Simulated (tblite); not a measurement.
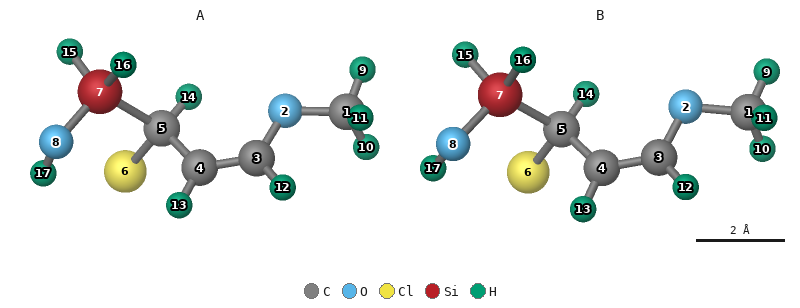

Two geometries of C4H9ClO2Si, drawn at one scale. One is the start of a relaxation, the other its converged end. The picture is a ball-and-stick view, seen face on.

Method: tblite 0.8.0, GFN2-xTB geometry optimisation, gas phase. 

Which one is relaxed?

Answer. Structure A is the relaxed one. The atom that moves furthest after the best rigid fit is H17 (0.26 Å). Largest moves by element: H 0.26 Å, O 0.15 Å, Cl 0.07 Å, Si 0.07 Å, C 0.07 Å. Some distances before and after: Si7–O8 1.671 → 1.619 Å, C5–Si7 1.880 → 1.923 Å, C1–O2 1.438 → 1.407 Å, C4–H13 1.109 → 1.078 Å. Bond angles that change, for instance: H15–Si7–H16 107.4° → 115.3°, Si7–O8–H17 115.0° → 120.7°, O8–Si7–H15 106.8° → 111.8°. The energy falls by 4.82 kcal/mol in 60 geometry steps. Cost: 0.5 s on 1 thread of Arm Neoverse V1, on a shared host.
